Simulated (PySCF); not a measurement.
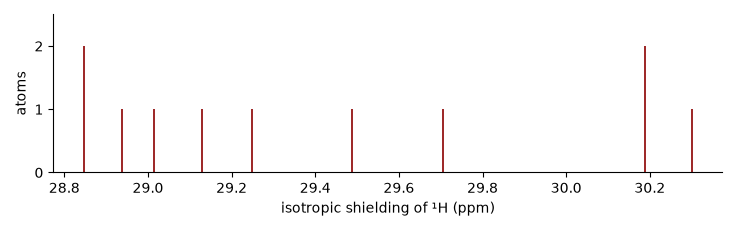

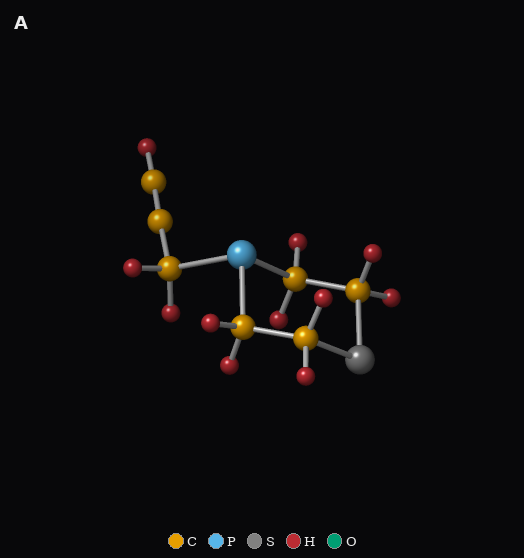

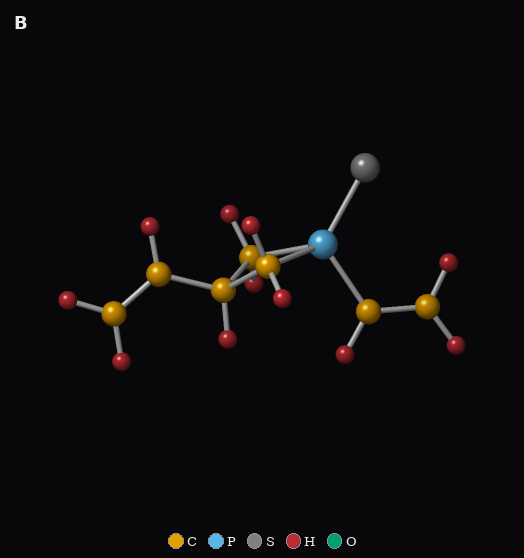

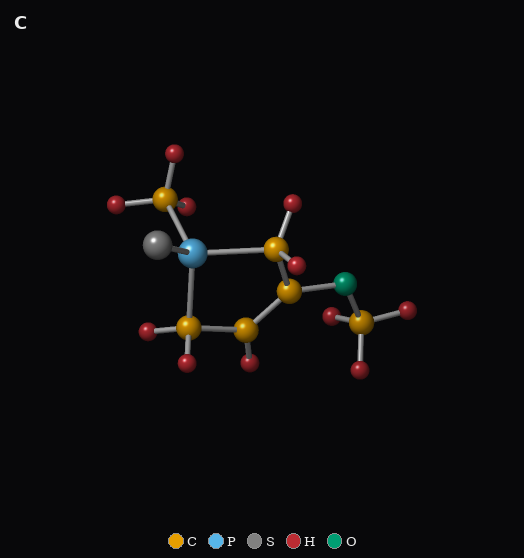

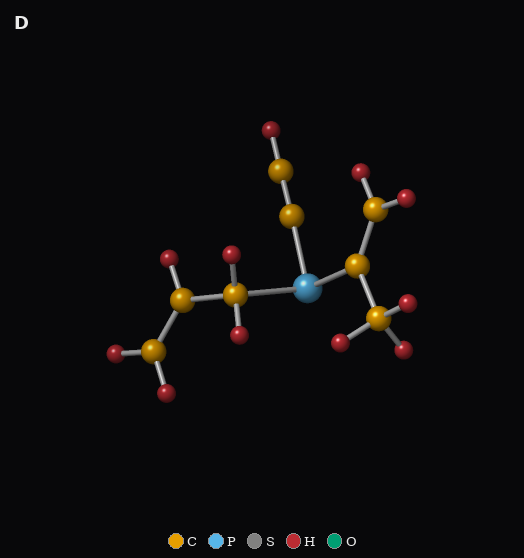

The sticks are computed shieldings of one of the molecules, for one fixed geometry (GFN2-xTB) with near-equal lines merged to their mean. Low shielding means a high chemical shift. Method: GIAO PBE0/pcSseg-1 NMR shielding, non-relativistic, gas phase (PySCF 2.14.0).

> Match the spectrum to a structure.

A, `C#CCP1CCSCC1`. Its 11 H atoms give lines at 28.85 (2 atoms), 28.94, 29.01, 29.13, 29.25, 29.49, 29.71, 30.19 (2 atoms), 30.30 ppm.

The geometry is semi-empirical. Around P such bond lengths and angles can be off by a tenth of an ångström or more and by several degrees, and values that hang on the shape move with them.

Cost: 4 timed runs behind this (PBE0/pcSseg-1 NMR shielding; inputs of 20 atoms) took 1.9 to 2.4 min of wall time each, on one thread (processor not recorded).
